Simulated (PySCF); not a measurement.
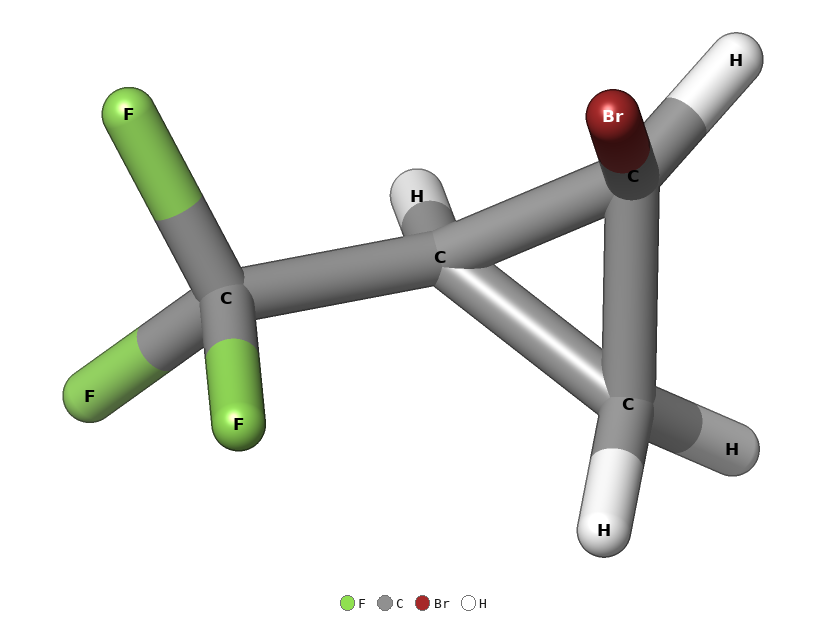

The computed structure is the end point of a GFN2-xTB optimisation. No frequency run is at hand to confirm it as a minimum. Method: PBE0/def2-SVPD, gas phase (PySCF 2.14.0). Excitations: vertical, linear response.

**What is the HOMO–LUMO gap?**

7.48 eV.

**Estimate the lowest vertical singlet excitation.**

5.88 eV.

**What is the brightest of the 8 lowest singlets?**

8.23 eV.

**Give the mean static polarisability at this level.**

68.6 bohr³.

The geometry is semi-empirical. Around Br such bond lengths and angles can be off by a tenth of an ångström or more and by several degrees, and values that hang on the shape move with them.

Time and hardware: the TDDFT PBE0/def2-SVPD run behind this (12 atoms in its input) took 44 s of wall time on one thread of Arm Neoverse V1, with a peak memory of 0.84 GiB. The host was shared with other jobs, which can slow a run.
